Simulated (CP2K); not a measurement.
# F 1s spectrum of silicon tetrafluoride

The F K edge of one free molecule of silicon tetrafluoride (SiF₄), computed by linear-response time-dependent DFT in CP2K (PBE with 45 % exact exchange, aug-pc-1 basis) at a relaxed geometry; the core level is corrected by the GW2X method. Each line is drawn as a Gaussian of 0.6 eV full width. The dashed line marks the ionisation threshold.

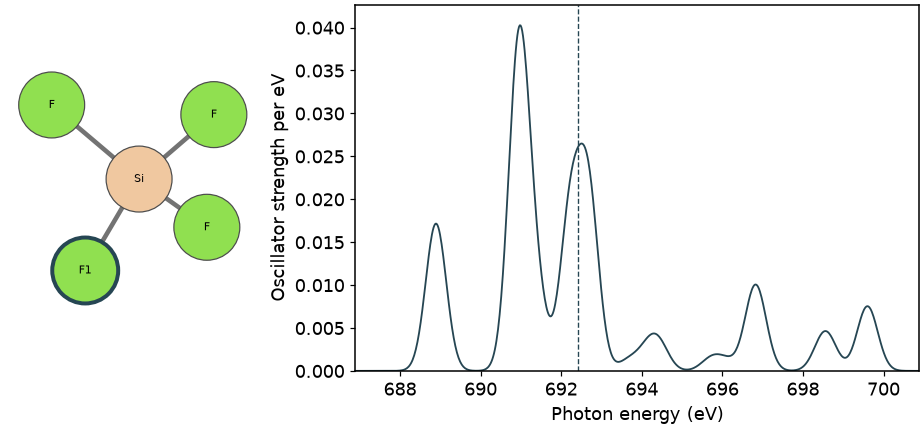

The first maximum lies at 688.9 eV, 3.5 eV below the threshold at 692.4 eV. F1 stands for four atoms with the same bonds; the curves are for one atom. Measured lines are widened by vibrations, which aren't included, and lines and thresholds may lie up to about 3 eV away. Past the threshold the finite basis replaces the continuum by separate lines, which shouldn't be read one by one.

Run time: 12 s on 2 threads of Arm Neoverse V1, shared host (CP2K, core-level spectrum, PBEh(45%), all-electron, F4Si, 5 atoms, basis aug-pc-1).
